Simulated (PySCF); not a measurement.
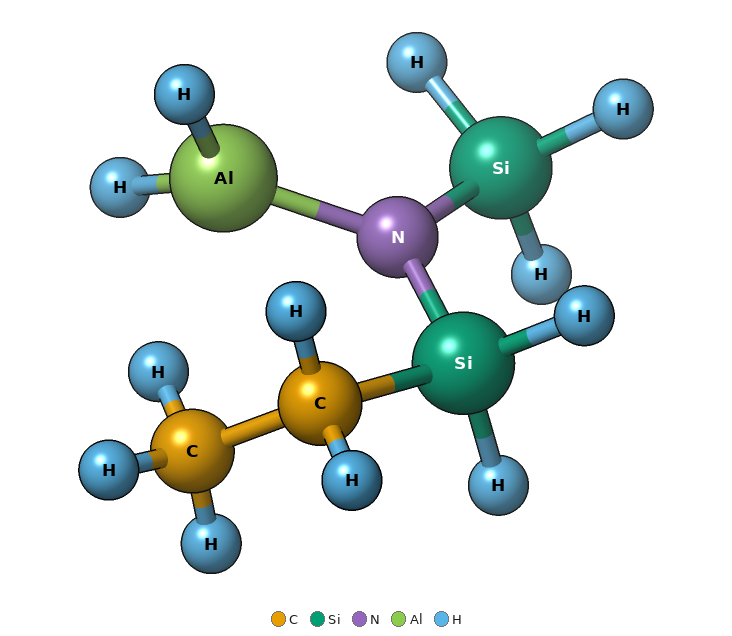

Computed geometry: GFN2-xTB optimisation. No frequency run is at hand to confirm it as a minimum. Level of theory: CAM-B3LYP/def2-SVPD, gas phase (PySCF 2.14.0). Excitations: vertical, linear response.

What does the calculation give?

The species is C₂H₁₂AlNSi₂ (`CC[SiH2][N]([AlH2])[SiH3]`).
- dipole moment: 1.65 D
- HOMO energy (Kohn–Sham orbital): −8.49 eV
- LUMO energy (Kohn–Sham orbital): 0.03 eV
- HOMO–LUMO gap: 8.52 eV
- mean static polarisability: 108.1 bohr³
- lowest vertical singlet excitation: 5.27 eV
- its oscillator strength: 0.003
- brightest of the 8 lowest singlets: 7.34 eV
- its oscillator strength: 0.05

The geometry is semi-empirical. Around Al, Si such bond lengths and angles can be off by a tenth of an ångström or more and by several degrees, and values that hang on the shape move with them.

Time and hardware: the TDDFT CAM-B3LYP/def2-SVPD run behind this (18 atoms in its input) took 57 s (wall time) on one thread of Intel Xeon Platinum 8259CL, with a peak memory of 1.1 GiB. The host was shared with other jobs.
